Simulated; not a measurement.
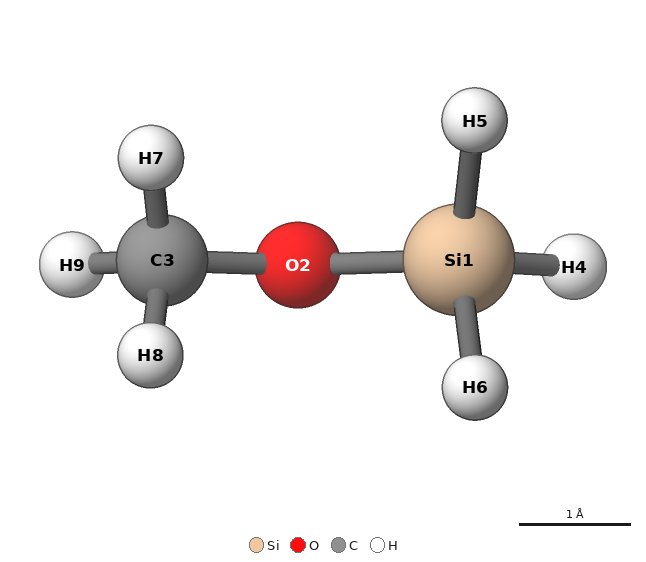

Numbered structure. Computed geometry: PBE0-D4/def2-TZVP optimisation.

> Describe the coordination of atom 1.

Si1 has 4 neighbours (O2 at 1.64, H4 at 1.48, H5 at 1.49, H6 at 1.49 Å); the arrangement is tetrahedral.

> Describe the coordination of atom 3.

C3 has 4 neighbours (O2 at 1.41, H7 at 1.10, H8 at 1.10, H9 at 1.09 Å); the arrangement is tetrahedral.

> How are the neighbours of atom 2 arranged?

O2 has 2 neighbours (Si1 at 1.64, C3 at 1.41 Å); the arrangement is bent.

Run time: the PBE0-D4/def2-TZVP relaxation behind this (9 atoms in its input) took 13 s of wall time on 4 threads of AMD EPYC 7R43. The host was shared with other jobs. The program was a development build.
